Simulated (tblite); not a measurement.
Nudged elastic band of C₃H₆S₃

- system: C₃H₆S₃
- method: GFN2-xTB climbing-image nudged elastic band, gas phase (tblite 0.8.0)

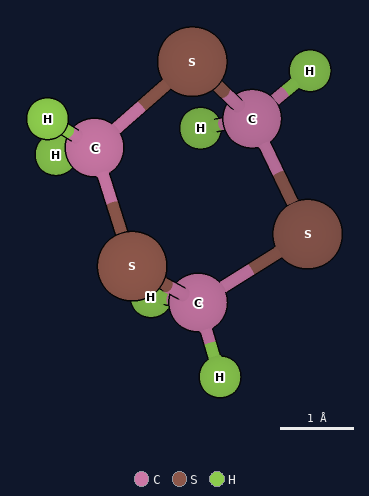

Fig. 1: The input geometry (ball-and-stick view, seen at a tilt).

Input
```
{"job": {"xc": "GFN2-xTB", "basis": "xTB", "kind": "neb"}, "charge": 0, "multiplicity": 1}
C     -1.370241    -0.793336    -0.070767
S     -0.010785    -1.698939    -0.864832
C      1.373610    -0.780676    -0.130698
S      1.508547     0.944642    -0.682058
C     -0.005243     1.582129     0.093149
S     -1.545053     0.930336    -0.616048
H     -1.232650    -0.815084     1.010310
H     -2.288165    -1.302185    -0.351128
H      1.283650    -0.804091     0.955340
H      2.282840    -1.281328    -0.451364
H      0.018772     1.363069     1.160675
H     -0.014083     2.654777    -0.078606
```

The first line tells a small driver script what to run in tblite; the rest is the geometry in Å.

Hardware: 1 CPU thread, shared host.

Launched with:
```bash
OMP_NUM_THREADS=1 python <driver script> task.json out
```

The program's output
```
image   E - E0 / eV
  0       0.0000
  1       0.2368
  2       0.4692
  3       0.1843
  4       0.1355
  5       0.1530
  6       0.1340
```

Results in brief

| quantity | value |
| --- | --- |
| outcome | converged |
| forward barrier | 0.469 eV |
| wall time | 3.1 s |
| peak memory | 0.2 GiB |

Hardware: one thread of Intel Xeon Platinum 8488C. The machine was shared with other jobs.
